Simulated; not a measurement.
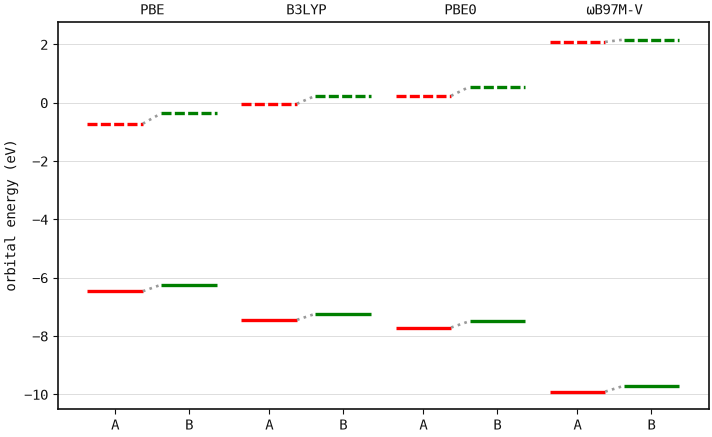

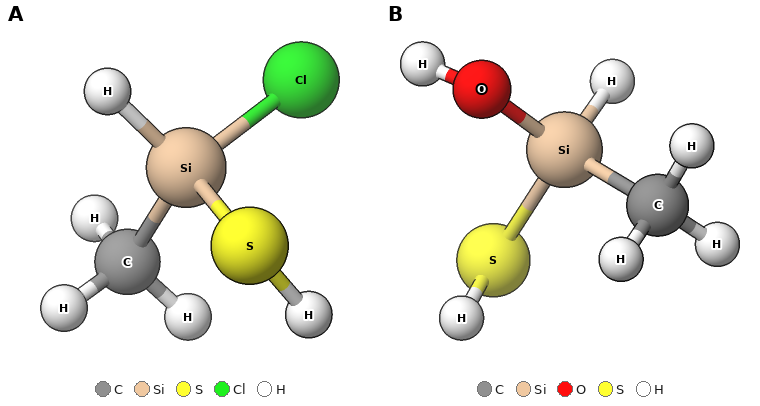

One change: A, CH₅ClSSi (SMILES C[Si@@H](S)Cl), becomes B, CH₆OSSi (SMILES C[Si@H](O)S). Cl on Si is replaced by OH. HOMO (solid) and LUMO (dashed) computed in def2-TZVPP at PBE0-D4/def2-TZVP geometries, both minima by their frequencies, gas phase. Empty levels above zero depend strongly on the basis.

### What does the change do to HOMO and LUMO?

PBE: the HOMO rises by 0.23 eV, the LUMO rises by 0.36 eV, and the separation goes from 5.75 to 5.88 eV. B3LYP: the HOMO rises by 0.21 eV, the LUMO rises by 0.28 eV, and the separation goes from 7.41 to 7.48 eV. PBE0: the HOMO rises by 0.22 eV, the LUMO rises by 0.31 eV, and the separation goes from 7.94 to 8.04 eV. ωB97M-V: the HOMO rises by 0.20 eV, the LUMO rises by 0.08 eV, and the separation goes from 11.99 to 11.87 eV.

### Do the functionals agree on the effect?

They agree on the direction for both levels; the HOMO shift lies between 0.20 and 0.23 eV and the LUMO shift between 0.08 and 0.36 eV, while the separations themselves differ by up to 6.2 eV between functionals.
